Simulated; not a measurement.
```sh
dft run in.yaml --threads 2 --pin off --events-out ev --progress --plain --max-ram 4352MiB
```

```yaml
crystal:
  periodic: [false, false, false]
  atoms:
    - {symbol: C, position_ang: [-1.035424, 0.596433, -1.630289]}
    - {symbol: B, position_ang: [-0.359502, -0.050338, -0.541968]}
    - {symbol: N, position_ang: [0.238289, -0.564520, 0.524876]}
    - {symbol: H, position_ang: [-0.531506, 1.283554, -2.305570]}
    - {symbol: H, position_ang: [-2.086042, 0.426164, -1.852007]}
    - {symbol: H, position_ang: [0.441014, 0.332469, 2.582992]}
    - {symbol: H, position_ang: [0.700723, -1.459063, 0.416556]}
    - {symbol: H, position_ang: [0.521053, 0.622080, 3.285530]}
basis:
  gaussian: {orbitals: "def2-TZVPPD.json"}
total_charge: -1
hamiltonian: {xc: {name: B3LYP}, dispersion: d4}
```

Describe the molecule in this file.

The species is CH5BN(-). Judged by distances it falls into 2 fragments: CH3BN, H2. Coordination: 1 C trigonal planar; 1 B linear; 1 N bent.

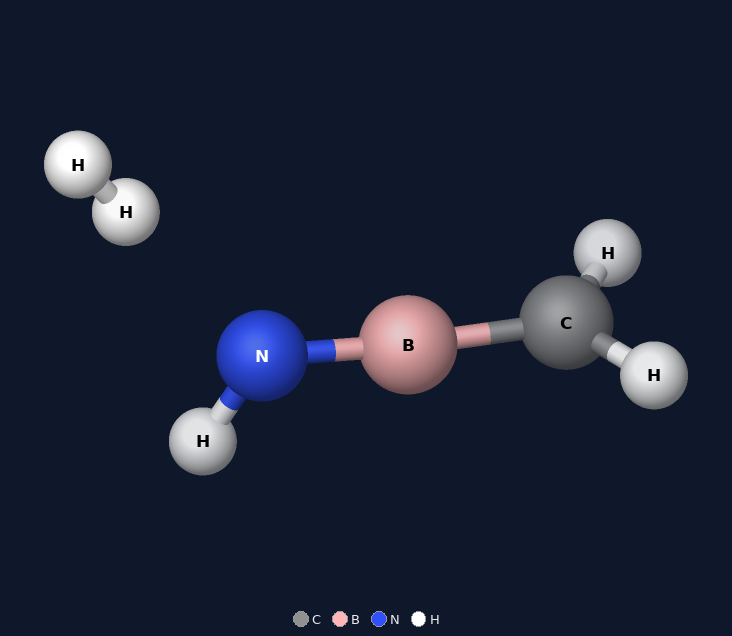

The B3LYP-D4/def2-TZVPPD run behind this (8 atoms in its input) needed 2.7 s (wall time) on 2 threads of Arm Neoverse V1. The host was shared, and the program was a development build.
